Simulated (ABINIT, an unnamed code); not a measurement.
**AlGaAs2 (zincblende [001] superlattice) (P-4m2): bands and cutoff in G0W0 with ABINIT**

What does each rung of G0W0 on AlGaAs2 (zincblende [001] superlattice) (P-4m2) cost, and what does it buy?

Calculated with ABINIT 10.8.3; PBEsol and many-body steps on it, plane waves.

The structure was built from a prototype and need not be the compound's stable phase.

### Step 1. The structure

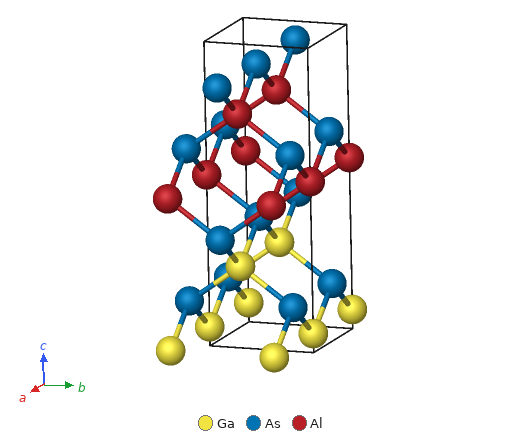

The cell as given, slightly off an axis (gallium yellow, arsenic blue, aluminium red). 2×1×1 cells are drawn. Some periodic images of atoms are drawn too.

The structure was relaxed with PBEsol. The structure type comes from a generator and need not be one that this composition takes. The runs that relaxed it are not among those shown.

### Step 2. Empty states on the mesh, 4×4×1 mesh, 396 bands

This step: ABINIT 10.8.3; DFT, PBEsol, plane waves, norm-conserving pseudopotentials.

The sums over transitions need many empty states on a uniform mesh; this step solves for them.

Contents of run.abi:

```
acell 3*1.0 Angstrom
rprim 
  4.012070640132 0.000000000000 0.000000000000
  0.000000000000 4.012070640132 0.000000000000
  0.000000000000 0.000000000000 11.307870973057
ntypat 3
znucl 31 33 13
natom 8
typat 1 2 1 2 3 2 3 2
xred 
  0.000000000000 0.000000000000 0.062888263453
  0.500000000000 0.000000000000 0.187500000000
  0.500000000000 0.500000000000 0.312111736547
  0.000000000000 0.500000000000 0.437186699053
  0.000000000000 0.000000000000 0.562163356889
  0.500000000000 0.000000000000 0.687500000000
  0.500000000000 0.500000000000 0.812836643111
  0.000000000000 0.500000000000 0.937813300947
pp_dirpath "pseudos"
pseudos "Ga.upf, As.upf, Al.upf"
ecut 45
ngkpt 4 4 1
nshiftk 1
shiftk 0 0 0
kptopt 1
chksymbreak 0
iscf -2
irdden 1
istwfk *1
nband 396
nbdbuf 36
tolwfr 1e-09
nstep 60
prtvol 0
indata_prefix "in"
outdata_prefix "out"
tmpdata_prefix "tmp"
```

Started as:

```sh
$ OMP_NUM_THREADS=1 mpirun -n 4 abinit run.abi > log
```

Numbers of over 12 decimals in the logs are rounded to 6 here.

What it wrote:

```text
.Version 10.8.3 of ABINIT. v10.8.2 released Aug 2026.

 Symmetries : space group P-4 m 2 (#115); Bravais tP (primitive tetrag.)
[... echo of the input left out ...]
== DATASET  1 ==================================================================
-   mpi_nproc: 4, omp_nthreads: 1 (-1 if OMP is not activated)

--- !DatasetInfo
iteration_state: {dtset: 1, }
dimensions: {natom: 8, nkpt: 6, mband: 396, nsppol: 1, nspinor: 1, nspden: 1, mpw: 17765, }
cutoff_energies: {ecut:  45.0, pawecutdg:  -1.0, }
[...]
2.96443    2.96904    2.97077    2.97853    2.97853    2.98166    2.98532    2.98965
   2.98966    2.99303    2.99304    2.99980    2.99980    3.00775    3.03249    3.03585
   3.04796    3.04857    3.07531    3.07996
 prteigrs : prtvol=0 or 1, do not print more k-points.

== END DATASET(S) ==============================================================
================================================================================

 -outvars: echo values of variables after computation  --------
            nband         396
             nkpt           6
          spgroup         115
 [... the other variables as echoed above ...]

 Calculation completed.
```

Elapsed: 15 min, on 4 MPI ranks of AMD EPYC 9R45, shared host; peak memory 1.2 GiB; 59 min of CPU time.

Numbers from this step:

```
gap                                                           : 1.055 eV
k of the valence top                                          : 0, 0, 0
k of the conduction bottom                                    : 0, 0, 0
least direct gap                                              : 1.055 eV
k points computed                                             : 6
lowest point of the top converged band, above the valence top : 69.9629 eV
```

On this mesh the gap is 1.055 eV.

The density comes from a self-consistent run that is not shown.

### Step 3. Screening, 4×4×1 mesh, 106 bands, screening to 76.2 eV

The RPA dielectric matrix is built and inverted for each q.

This step: RPA screening on PBEsol, plane waves, norm-conserving pseudopotentials.

run.abi, as its differences from that of step 2:

```diff
@@ -26,10 +26,11 @@
 chksymbreak 0
-iscf -2
-irdden 1
 istwfk *1
-nband 396
-nbdbuf 36
-tolwfr 1e-09
-nstep 60
-prtvol 0
+occopt 1
+irdwfk 1
+optdriver 3
+nband 106
+ecuteps 2.8
+inclvkb 2
+awtr 1
+symchi 1
 indata_prefix "in"
```

What it wrote:

```text
.Version 10.8.3 of ABINIT. v10.8.2 released Aug 2026.

 Symmetries : space group P-4 m 2 (#115); Bravais tP (primitive tetrag.)
[... echo of the input left out ...]
== DATASET  1 ==================================================================
-   mpi_nproc: 4, omp_nthreads: 1 (-1 if OMP is not activated)

--- !DatasetInfo
iteration_state: {dtset: 1, }
dimensions: {natom: 8, nkpt: 6, mband: 106, nsppol: 1, nspinor: 1, nspden: 1, mpw: 17765, }
cutoff_energies: {ecut:  45.0, pawecutdg:  -1.0, }
electrons: {nelect:   1.40000000E+02, charge:   0.00000000E+00, occopt:   1.00000000E+00, tsmear:   1.00000000E-02, }

 SCREENING: Calculation of the susceptibility and dielectric matrices

 Based on a program developped by R.W. Godby, V. Olevano, G. Onida, and L. Reining.
 Incorporated in ABINIT by V. Olevano, G.-M. Rignanese, and M. Torrent.
.Using double precision arithmetic ; gwpc =  8

[... cell and pseudopotentials left out ...]
--------------------------------------------------------------------------------

 ==== K-mesh for the wavefunctions ====
 Number of points in the irreducible wedge :     6
[... list of points left out ...]
 Together with  8 symmetry operations and time-reversal symmetry
 yields    16 points in the full Brillouin Zone.

 ==== Q-mesh for the screening function ====
 Number of points in the irreducible wedge :     6
[... list of points left out ...]
 Together with  8 symmetry operations and time-reversal symmetry
 yields    16 points in the full Brillouin Zone.

 setmesh: FFT mesh size selected  =    40x   40x   96
          total number of points  =       153600

 vcoul_init : cutoff-mode = AUXILIARY_FUNCTION
 q-points for optical limit:   1
     1)      0.000010    0.000020    0.000030

- screening: taking advantage of time-reversal symmetry
- Maximum band index for partially occupied states nbvw = 70
- Remaining bands to be divided among processors   nbcw = 36
- Number of bands treated by each node ~9

 Number of electrons calculated from density =  140.0000; Expected =  140.0000
 average of density, n =  0.113976
 r_s =    1.2795
 omega_plasma =   32.5658 [eV]

 calculating chi0 at frequencies [eV] :
  1    0.000000E+00    0.000000E+00
  2    0.000000E+00    3.256584E+01

--------------------------------------------------------------------------------
  q-point number  1        q = ( 0.000000, 0.000000, 0.000000) [r.l.u.]
--------------------------------------------------------------------------------
[... chi0 elements left out ...]
 For q-point:  0.000010 0.000020 0.000030
  dielectric constant =  24.0890
  dielectric constant without local fields =  26.1721

  Average fulfillment of the sum rule on Im[epsilon] for q-point    1 :     16.71  [%]
[... wings left out ...]
  q-point number  2        q = ( 0.250000, 0.000000, 0.000000) [r.l.u.]
--------------------------------------------------------------------------------
[... chi0 elements left out ...]
  Average fulfillment of the sum rule on Im[epsilon] for q-point    2 :     18.48  [%]

 [... 4 further q-points ...]
```

Wall time 1.9 min (4 MPI ranks); peak memory 5.9 GiB; 7.6 min of CPU time.

Numbers from this step:

- ε∞ with local fields, on this mesh, along the program's q direction: 24.09
- the same without local fields: 26.17
- plasma frequency: 32.57 eV
- plane waves in the screening matrix: 273

Local fields lower ε∞ by 8 %. On a Γ-centred mesh this coarse the value itself is usually too large, while a short band sum pulls it down.

### Step 4. 106 bands, 76.2 eV

The self-energy is evaluated for the states that the input lists, and the levels follow from it, in one-shot runs by the linearised quasiparticle equation.

This step: G0W0 on PBEsol, plane waves, norm-conserving pseudopotentials.

run.abi, as its differences from that of step 3:

```diff
@@ -29,8 +29,15 @@
 irdwfk 1
-optdriver 3
+optdriver 4
 nband 106
+gwcalctyp 0
+ecutsigx 45
+symsigma 1
+nkptgw 1
+kptgw 
+  0.0000000000 0.0000000000 0.0000000000
+bdgw 
+  69 72
 ecuteps 2.8
-inclvkb 2
-awtr 1
-symchi 1
+irdscr 1
+ppmodel 1
 indata_prefix "in"
```

What it wrote:

```text
.Version 10.8.3 of ABINIT. v10.8.2 released Aug 2026.

 Symmetries : space group P-4 m 2 (#115); Bravais tP (primitive tetrag.)
[... echo of the input left out ...]
== DATASET  1 ==================================================================
-   mpi_nproc: 4, omp_nthreads: 1 (-1 if OMP is not activated)

--- !DatasetInfo
iteration_state: {dtset: 1, }
dimensions: {natom: 8, nkpt: 6, mband: 106, nsppol: 1, nspinor: 1, nspden: 1, mpw: 17765, }
cutoff_energies: {ecut:  45.0, pawecutdg:  -1.0, }
electrons: {nelect:   1.40000000E+02, charge:   0.00000000E+00, occopt:   1.00000000E+00, tsmear:   1.00000000E-02, }

 SIGMA: Calculation of the GW corrections

 Based on a program developped by R.W. Godby, V. Olevano, G. Onida, and L. Reining.
 Incorporated in ABINIT by V. Olevano, G.-M. Rignanese, and M. Torrent.
.Using double precision arithmetic ; gwpc =  8

[... cell and pseudopotentials left out ...]
--------------------------------------------------------------------------------

 ==== K-mesh for the wavefunctions ====
 Number of points in the irreducible wedge :     6
[... list of points left out ...]
 Together with  8 symmetry operations and time-reversal symmetry
 yields    16 points in the full Brillouin Zone.

 ==== Q-mesh for screening function ====
 Number of points in the irreducible wedge :     6
[... list of points left out ...]
 Together with  8 symmetry operations and time-reversal symmetry
 yields    16 points in the full Brillouin Zone.

 vcoul_init : cutoff-mode = AUXILIARY_FUNCTION
 q-points for optical limit:   1
     1)      0.000010    0.000020    0.000030
 setmesh: FFT mesh size selected  =    54x   54x  144
          total number of points  =       419904

 Number of electrons calculated from density =  140.0000; Expected =  140.0000
 average of density, n =  0.113976
 r_s =    1.2795
 omega_plasma =   32.5658 [eV]

 === KS Band Gaps ===
  >>>> For spin  1
   Minimum direct gap =   1.0545 [eV], located at k-point      :   0.0000  0.0000  0.0000
   Fundamental gap    =   1.0545 [eV], Top of valence bands at :   0.0000  0.0000  0.0000
                                       Bottom of conduction at :   0.0000  0.0000  0.0000
 SIGMA fundamental parameters:
 PLASMON POLE MODEL  1
 number of plane-waves for SigmaX                17765
 number of plane-waves for SigmaC and W            273
 number of plane-waves for wavefunctions         17765
 number of bands                                   106
 number of independent spin polarizations            1
 number of spinorial components                      1
 number of k-points in IBZ                           6
 number of q-points in IBZ                           6
 number of symmetry operations                       8
 number of k-points in BZ                           16
 number of q-points in BZ                           16
 number of frequencies for dSigma/dE                 9
 frequency step for dSigma/dE [eV]                0.25
 number of omega for Sigma on real axis              0
 max omega for Sigma on real axis  [eV]           0.00
 zcut for avoiding poles [eV]                     0.10

 EPSILON^-1 parameters (SCR file):
 dimension of the eps^-1 matrix on file            273
 dimension of the eps^-1 matrix used               273
 number of plane-waves for wavefunctions         17765
 number of bands                                   106
 number of q-points in IBZ                           6
 number of frequencies                               2
 number of real frequencies                          1
 number of imag frequencies                          1

 matrix elements of self-energy operator (all in [eV])

 Perturbative Calculation

--- !SelfEnergy_ee
iteration_state: {dtset: 1, }
kpoint     : [   0.000,    0.000,    0.000, ]
spin       : 1
KS_gap     :    1.055
QP_gap     :    1.710
Delta_QP_KS:    0.655
data: !SigmaeeData |
     Band     E0 <VxcDFT>   SigX SigC(E0)      Z dSigC/dE  Sig(E)    E-E0       E
       69   5.075 -13.777 -15.384   2.406   0.796  -0.257 -13.142   0.636   5.711
       70   5.075 -13.777 -15.384   2.406   0.796  -0.257 -13.142   0.636   5.711
       71   6.130 -13.319  -9.260  -2.448   0.801  -0.248 -12.027   1.291   7.421
       72   6.394  -9.397  -5.538  -2.851   0.808  -0.238  -8.582   0.815   7.208

== END DATASET(S) ==============================================================
================================================================================

 -outvars: echo values of variables after computation  --------
           etotal      0.0000000000E+00
            nband         106
             nkpt           6
          spgroup         115
 [... the other variables as echoed above ...]

 Calculation completed.
```

Wall time 10 s (4 MPI ranks); peak memory 2.8 GiB; 41 s of CPU time.

Numbers from this step:

- G0W0 gap on the points computed: 1.497 eV
- starting gap on the mesh: 1.055 eV
- k of the valence top: 0, 0, 0
- k of the conduction bottom: 0, 0, 0
- Z at the valence top: 0.796
- Z at the conduction bottom: 0.808
- least direct G0W0 gap on the computed points: 1.497 eV

The gap on the mesh goes from 1.05 eV to 1.50 eV, a correction of +0.44 eV.

### Step 5. Screening, 4×4×1 mesh, 188 bands, screening to 141.5 eV

This step: RPA screening on PBEsol, plane waves, norm-conserving pseudopotentials.

run.abi, as its differences from that of step 4:

```diff
@@ -29,15 +29,8 @@
 irdwfk 1
-optdriver 4
-nband 106
-gwcalctyp 0
-ecutsigx 45
-symsigma 1
-nkptgw 1
-kptgw 
-  0.0000000000 0.0000000000 0.0000000000
-bdgw 
-  69 72
-ecuteps 2.8
-irdscr 1
-ppmodel 1
+optdriver 3
+nband 188
+ecuteps 5.2
+inclvkb 2
+awtr 1
+symchi 1
 indata_prefix "in"
```

What it wrote:

```text
.Version 10.8.3 of ABINIT. v10.8.2 released Aug 2026.

 Symmetries : space group P-4 m 2 (#115); Bravais tP (primitive tetrag.)
[... echo of the input left out ...]
== DATASET  1 ==================================================================
-   mpi_nproc: 4, omp_nthreads: 1 (-1 if OMP is not activated)

--- !DatasetInfo
iteration_state: {dtset: 1, }
dimensions: {natom: 8, nkpt: 6, mband: 188, nsppol: 1, nspinor: 1, nspden: 1, mpw: 17765, }
cutoff_energies: {ecut:  45.0, pawecutdg:  -1.0, }
electrons: {nelect:   1.40000000E+02, charge:   0.00000000E+00, occopt:   1.00000000E+00, tsmear:   1.00000000E-02, }

 SCREENING: Calculation of the susceptibility and dielectric matrices

 Based on a program developped by R.W. Godby, V. Olevano, G. Onida, and L. Reining.
 Incorporated in ABINIT by V. Olevano, G.-M. Rignanese, and M. Torrent.
.Using double precision arithmetic ; gwpc =  8

[... cell and pseudopotentials left out ...]
--------------------------------------------------------------------------------

 ==== K-mesh for the wavefunctions ====
 Number of points in the irreducible wedge :     6
[... list of points left out ...]
 Together with  8 symmetry operations and time-reversal symmetry
 yields    16 points in the full Brillouin Zone.

 ==== Q-mesh for the screening function ====
 Number of points in the irreducible wedge :     6
[... list of points left out ...]
 Together with  8 symmetry operations and time-reversal symmetry
 yields    16 points in the full Brillouin Zone.

 setmesh: FFT mesh size selected  =    36x   36x   96
          total number of points  =       124416

 vcoul_init : cutoff-mode = AUXILIARY_FUNCTION
 q-points for optical limit:   1
     1)      0.000010    0.000020    0.000030

- screening: taking advantage of time-reversal symmetry
- Maximum band index for partially occupied states nbvw = 70
- Remaining bands to be divided among processors   nbcw = 118
- Number of bands treated by each node ~29

 Number of electrons calculated from density =  140.0000; Expected =  140.0000
 average of density, n =  0.113976
 r_s =    1.2795
 omega_plasma =   32.5658 [eV]

 calculating chi0 at frequencies [eV] :
  1    0.000000E+00    0.000000E+00
  2    0.000000E+00    3.256584E+01

--------------------------------------------------------------------------------
  q-point number  1        q = ( 0.000000, 0.000000, 0.000000) [r.l.u.]
--------------------------------------------------------------------------------
[... chi0 elements left out ...]
 For q-point:  0.000010 0.000020 0.000030
  dielectric constant =  24.1987
  dielectric constant without local fields =  26.2099

  Average fulfillment of the sum rule on Im[epsilon] for q-point    1 :     25.32  [%]
[... wings left out ...]
  q-point number  2        q = ( 0.250000, 0.000000, 0.000000) [r.l.u.]
--------------------------------------------------------------------------------
[... chi0 elements left out ...]
  Average fulfillment of the sum rule on Im[epsilon] for q-point    2 :     26.25  [%]

 [... 4 further q-points ...]
```

Run time: 6.4 min. Hardware: 4 MPI ranks; peak memory 6.2 GiB.

Numbers from this step:

```
ε∞ with local fields, on this mesh, along the program's q direction : 24.20
the same without local fields                                       : 26.21
plasma frequency                                                    : 32.57 eV
plane waves in the screening matrix                                 : 689
```

[end of part 1 of 2]

[Paths, hosts, dates, memory and timing lines, banners, echoed tables and standing remarks are left out of the program output.]

[Logs are printed without paths, hosts, clocks, repeated set-up lines and the standing remarks that a program may print on its own settings, such as how far it seeks lower states.]

[Runs of the session that timed out or met a known fault of the program may be left out.]

[Hosts, paths, dates, database ids (printed as entryN), source tags and the programs' standing remarks are cut or masked in the printed files.]

[G0W0 gaps are taken among the corrected bands and points alone; a level outside them can change the order at an edge.]

[Where the unnamed code stands beside ABINIT at settings called matched, ABINIT's density can come from a denser mesh and the files from another edition; pairs whose starting gaps differed by over 0.03 eV were left out, so agreement reads better than it is.]
